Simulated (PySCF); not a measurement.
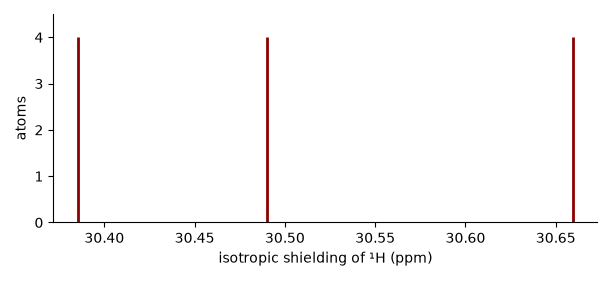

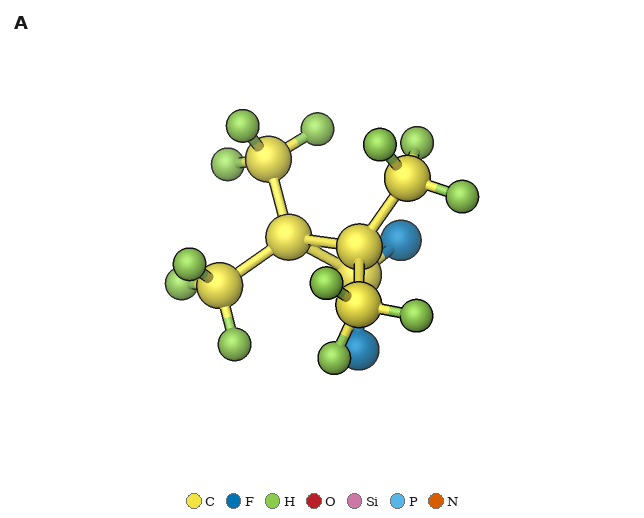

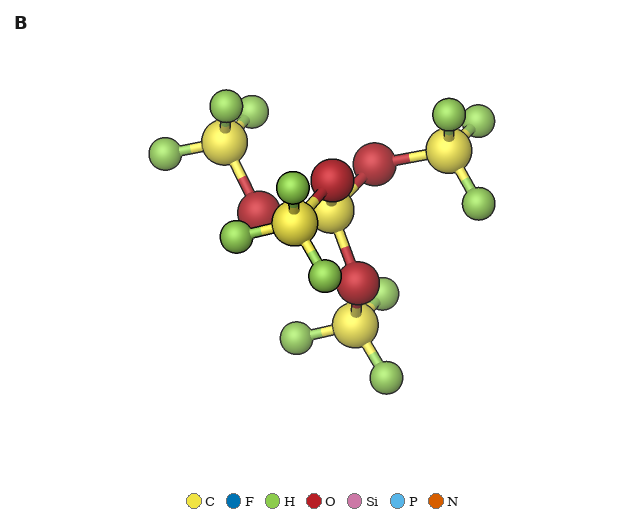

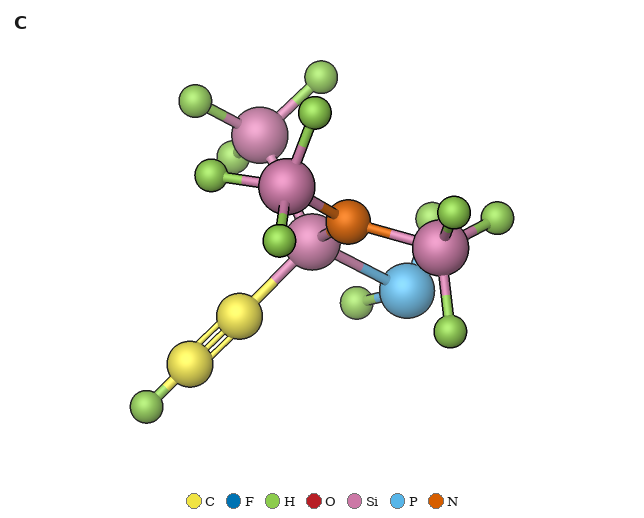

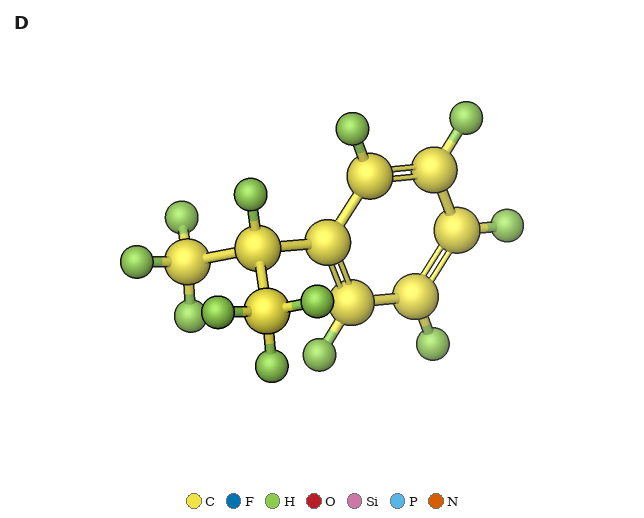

The sticks are computed shieldings of one of the molecules, for one fixed geometry (GFN2-xTB) with near-equal lines merged to their mean. Low shielding means a high chemical shift. Method: GIAO PBE0/pcSseg-1 NMR shielding, non-relativistic, gas phase (PySCF 2.14.0).

**Which molecule gives this pattern?**

A, `CC1(C)C(C)(C)C1(F)F`. Its 12 H atoms give lines at 30.39 (4 atoms), 30.49 (4 atoms), 30.66 (4 atoms) ppm.

Time and hardware: 4 timed runs behind this (PBE0/pcSseg-1 NMR shielding; inputs of 20 to 21 atoms) took 32 to 54 s of wall time each, on one thread (processor not recorded).
